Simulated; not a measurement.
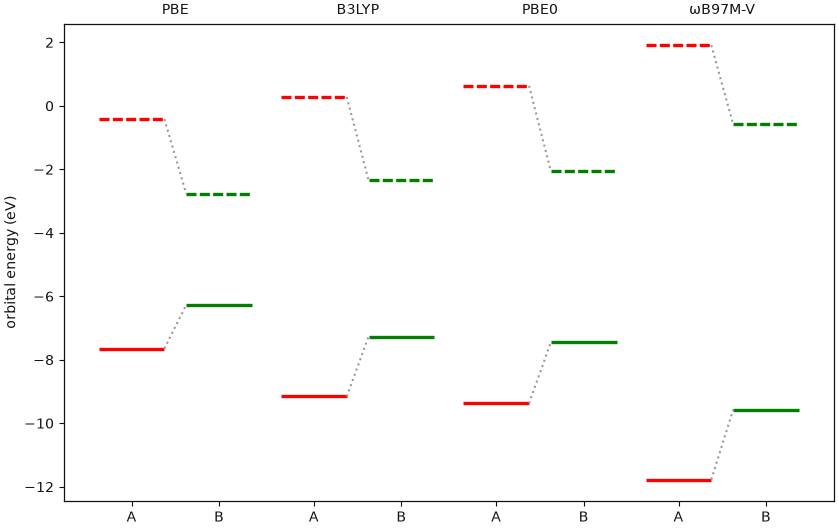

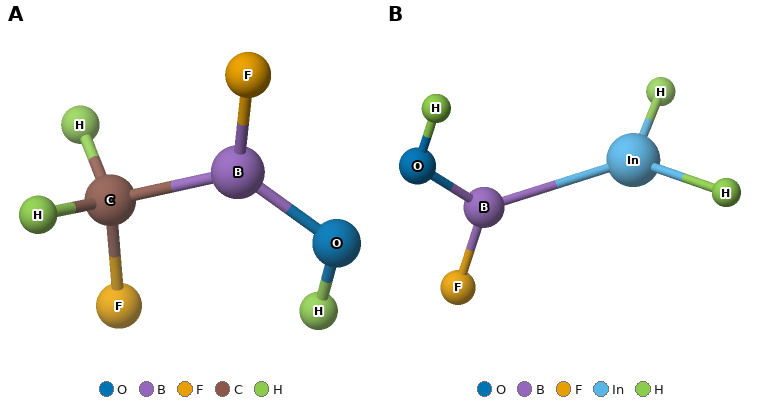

One change: A, CH₃BF₂O (SMILES OB(F)CF), becomes B, InBH₃OF (SMILES O[B](F)[InH2]). CH₂F (bound through C) on B is replaced by InH₂. HOMO (solid) and LUMO (dashed) computed in def2-TZVPP at PBE0-D4/def2-TZVP geometries, both minima by their frequencies, gas phase. Empty levels above zero depend strongly on the basis.

What does the change do to HOMO and LUMO?

Answer. PBE: the HOMO rises by 1.38 eV, the LUMO falls by 2.36 eV, and the separation goes from 7.23 to 3.49 eV. B3LYP: the HOMO rises by 1.89 eV, the LUMO falls by 2.63 eV, and the separation goes from 9.44 to 4.92 eV. PBE0: the HOMO rises by 1.93 eV, the LUMO falls by 2.69 eV, and the separation goes from 10.01 to 5.38 eV. ωB97M-V: the HOMO rises by 2.20 eV, the LUMO falls by 2.50 eV, and the separation goes from 13.68 to 8.98 eV.

Do the functionals agree on the effect?

Answer. They agree on the direction for both levels; the HOMO shift lies between 1.38 and 2.20 eV and the LUMO shift between −2.69 and −2.36 eV, while the separations themselves differ by up to 6.5 eV between functionals.

Caveats: core potentials past krypton; spin-orbit coupling is left out, and with In it can shift these values; one conformer of each flexible molecule.
